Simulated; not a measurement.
# Simulated STM of Pt(111)-(2x1)-Pb surface alloy, part 3 of 3

Wanted: filled- and empty-state images of Pt(111)-(2x1)-Pb surface alloy.

Plane-wave DFT, PBE-D3(BJ), built-in PAW (the session's first sound run).

So far, work function, upper face (eV): step 2 (relaxing the slab) 3.68; step 3 (images and spectra) 3.65.

## 5. A changed input

Level of this step: plane-wave DFT, PBE-D3(BJ), built-in PAW; Tersoff-Hamann images.

An input spoilt on purpose, to show how the run answers: it repeats the earlier run that gave the images with scf.mixing to algorithm: broyden, beta: 1.0, ndim: 1, preconditioner: none, and scf.max_iter set to 75; its output block differs too.

File input.yaml:

```yaml
crystal:
  lattice:
    - [5.5437171645, 0.0, 0.0]
    - [1.3859292911, 2.4004999479, 0.0]
    - [0.0, 0.0, 24.2496391657]
  atoms:
    - { symbol: Pt, position: [0.0, 0.0, 0.3505206796] }
    - { symbol: Pt, position: [0.5, 0.0, 0.3505206796] }
    - { symbol: Pt, position: [0.16666667, 0.33333333, 0.4438504417] }
    - { symbol: Pt, position: [0.66666667, 0.33333333, 0.4438504417] }
    - { symbol: Pt, position: [0.3367695282, 0.6631429365, 0.5413797471] }
    - { symbol: Pt, position: [0.828273586, 0.6725224286, 0.5359133026] }
    - { symbol: Pt, position: [-0.0346714634, 0.0364840366, 0.6276765044] }
    - { symbol: Pb, position: [0.4666997402, 0.0344612043, 0.6632928429] }
kpoints:
  mp_grid: { grid: [12, 24, 1] }
hamiltonian:
  xc: pbe
  dispersion: d3bj
scf:
  occupations: { method: fermi_dirac, width: 0.05 }
  convergence: { dr2_threshold: 1.0e-09 }
  n_extra_bands: 18
  mixing: { algorithm: broyden, beta: 1.0, ndim: 1, preconditioner: none }
  max_iter: 75
efield:
  axis: 3
  dipole_correction: true
  ramp_position: 0.97
  ramp_width: 0.06
output:
  band_densities: [{ e_range: [-0.4, 0] }, { e_range: [0, 0.4] }]
  write_potential: true
  write_density: true
  volumetric_format: npy
```

Launch:

```sh
dft run input.yaml --threads 4 --pin off --max-ram 6144MiB --backend cpu --events-out ev --progress --plain --runs-dir out
```

Numbers of over 12 decimals in the logs are rounded to 6 here.

The program printed:

```text
scf.n_extra_bands = 18 over 70 filled bands (N_el = 140.0): the run solves 88 bands
Engine: dft, aarch64-unknown-linux-gnu
Pseudopotentials: kind: paw
Pseudopotential: Pt, paw, valence charge 18, recommended cutoff 420 eV (normal), Pt.paw
Pseudopotential: Pb, paw, valence charge 14, recommended cutoff 420 eV (normal), Pb.paw
Functional definition: PBE
  parameter kappa = 0.804
  parameter beta = 0.066725
  exchange = pbe_x(kappa = kappa, mu = beta*pi^2/3)
  correlation = pbe_c(beta = beta)
Crystal: 8 atoms, lattice volume = 322.707 Å³
Basis set: ecut = 420 eV, 6341 PW (Γ)
Bands: 88, of which v1, the nominal top of the filled ones, is band 70 counted from 1 (69 counted from 0)
Symmetry: 1 space group operations
Space group: P1 (ITA 1), of the structure as read, at distance tolerance 6.9e-5 Å
k-points: 146 of 288 (time reversal used)
Non-local potential: Pt, projectors of the file, l = 0: 3, l = 1: 2, l = 2: 2, l = 3: 1
Non-local potential: Pb, projectors of the file, l = 0: 2, l = 1: 2, l = 2: 2, l = 3: 2
PAW form: soft (Blöchl's): semilocal exchange-correlation on the pseudo side does not see the compensation charge
PAW one-centre angular grid: Pt, 590 points (default); XC on 64 Gauss nodes
PAW one-centre angular grid: Pb, 590 points (default); XC on 64 Gauss nodes
Initial density: superposition of atomic densities (neutral atoms: chi_scale 0, normalization atom), corrected by the library's trained network
Initial wavefunctions: pseudopotential atomic-orbital guess
Functional: x = pbe(κ = 0.804, μ = 0.219515), c = pbe(β = 0.066725)
SCF iter   1: F=—  HF=-99570.153818 eV  |F-HF|=—  |Δ(HF+E_count)|=         —  Δρ=6.52e-3  dr2=1.09e0  ethr=1.77e-3  p=0.107 e·Å  D=5.99e-2 V/Å  ΔV_dip=-1.45 eV  dr2_dipole=3.27e-1  V_vac-E_F(+/−)=3.80/5.26 eV  ⟨swp⟩=7.9  Hψ=58653  notcnv=0  defer=691
efield: sawtooth ramp at fractional position 0.9700 (set: `efield.ramp_position`, or a place that a band, a saddle search or an elastic batch's reference lends), width 0.0600; the density the first Hamiltonian is built on has a dipole p = 0.107 e·Å; the dipole correction subtracts the counter field D = 5.99e-2 V/Å, which shifts the + side's vacuum level by -1.45 eV against the − side's; the planar-averaged density in the ramp window peaks in size at 1.5e-5 e/Å³
SCF iter   2: F=—  HF=-99677.820899 eV  |F-HF|=—  |Δ(HF+E_count)|=    1.08e2  Δρ=2.72e-1  dr2=6.47e3  ethr=7.76e-4  p=1.187 e·Å  D=6.65e-1 V/Å  ΔV_dip=-16.14 eV  dr2_dipole=4.41e3  V_vac-E_F(+/−)=-3.91/12.23 eV  ⟨swp⟩=8.9  Hψ=38650  notcnv=0  defer=1268  κ⁻¹=1.0e0(r=1)
SCF iter   3: F=—  HF=-99575.725773 eV  |F-HF|=—  |Δ(HF+E_count)|=    1.02e2  Δρ=6.33e-2  dr2=1.22e2  ethr=7.76e-4  p=-0.053 e·Å  D=-2.96e-2 V/Å  ΔV_dip=0.72 eV  dr2_dipole=2.61e0  V_vac-E_F(+/−)=7.88/7.17 eV  ⟨swp⟩=5.3  Hψ=35721  notcnv=0  defer=1226  κ⁻¹=1.0e0(r=1)
SCF iter   4: F=—  HF=-101956.246987 eV  |F-HF|=—  |Δ(HF+E_count)|=    2.38e3  Δρ=6.62e-1  dr2=6.40e4  ethr=7.76e-4  p=1.304 e·Å  D=7.31e-1 V/Å  ΔV_dip=-17.73 eV  dr2_dipole=2.52e4  V_vac-E_F(+/−)=-22.90/-5.22 eV  ⟨swp⟩=38.3  Hψ=360103  notcnv=11  defer=1693  κ⁻¹=1.0e0(r=1)
SCF iter   5: F=—  HF=-103366.772875 eV  |F-HF|=—  |Δ(HF+E_count)|=    1.41e3  Δρ=8.88e-1  dr2=1.17e5  ethr=7.76e-4  p=-8.250 e·Å  D=-4.63e0 V/Å  ΔV_dip=112.18 eV  dr2_dipole=1.06e5  V_vac-E_F(+/−)=89.71/-21.80 eV  ⟨swp⟩=45.9  Hψ=458387  notcnv=245  defer=1303  κ⁻¹=1.0e0(r=1)
SCF iter   6: F=—  HF=-213919.828598 eV  |F-HF|=—  |Δ(HF+E_count)|=    1.11e5  Δρ=1.98e0  dr2=1.90e5  ethr=7.76e-4  p=-27.578 e·Å  D=-1.55e1 V/Å  ΔV_dip=375.00 eV  dr2_dipole=1.23e3  V_vac-E_F(+/−)=2611.56/2257.66 eV  ⟨swp⟩=46.0  Hψ=829022  notcnv=9103  defer=2144  κ⁻¹=1.0e0(r=1)
```

Run time: 10 min. Hardware: 4 threads of Arm Neoverse V1, shared host; peak memory 2.8 GiB.

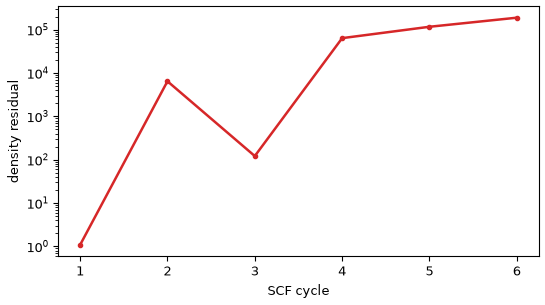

Residual by cycle in this run.

The run was cut off at its time limit.

After 6 cycles the residual stands at 1.9e5.

The fault put into the input: mixing far too strong.

## 6. Summary of results

* work function: 3.65 eV
* filled states, sample bias -0.05 V, setpoint the mean density at 3 Å: corrugation 1.2 Å, highest over Pb
* filled states, sample bias -0.05 V, setpoint the mean density at 4.5 Å: corrugation 0.87 Å, highest over Pb
* filled states, sample bias -0.4 V, setpoint the mean density at 3 Å: corrugation 1.1 Å, highest over Pb
* filled states, sample bias -0.4 V, setpoint the mean density at 4.5 Å: corrugation 0.69 Å, highest over Pb
* filled states, sample bias -1.2 V, setpoint the mean density at 3 Å: corrugation 0.87 Å, highest over Pb
* filled states, sample bias -1.2 V, setpoint the mean density at 4.5 Å: corrugation 0.58 Å, highest over Pb
* empty states, sample bias +0.05 V, setpoint the mean density at 3 Å: corrugation 1.5 Å, highest over Pb
* empty states, sample bias +0.05 V, setpoint the mean density at 4.5 Å: corrugation 0.91 Å, highest over Pb
* empty states, sample bias +0.4 V, setpoint the mean density at 3 Å: corrugation 1.0 Å, highest over Pb
* empty states, sample bias +0.4 V, setpoint the mean density at 4.5 Å: corrugation 0.64 Å, highest over Pb
* empty states, sample bias +1.2 V, setpoint the mean density at 3 Å: corrugation 0.95 Å, highest over Pb
* empty states, sample bias +1.2 V, setpoint the mean density at 4.5 Å: corrugation 0.50 Å, highest over Pb

What this shows: The bright spots lie over Pb in the filled states and over Pb in the empty states, with corrugations from 0.50 to 1.5 Å. Between 3 and 5 Å the density falls as exp(−2κz) with κ from 0.97 to 1.16 Å⁻¹, so the current drops by a factor of 7.0 to 10 per ångström. Windows of 0.1 eV or less hold few states of the mesh, so their images are sensitive to sampling. The Tersoff-Hamann model takes an s-wave tip and leaves out forces between tip and sample. The in-plane cell was held at the value typed in, not relaxed. Spin-orbit coupling is left out, which matters for the bands of elements this heavy.

[Logs are printed without paths, hosts, clocks, repeated set-up lines and the standing remarks that a program may print on its own settings, such as how far it seeks lower states.]

[Hosts, paths, dates, database ids (printed as entryN), source tags and the programs' standing remarks are cut or masked in the printed files.]
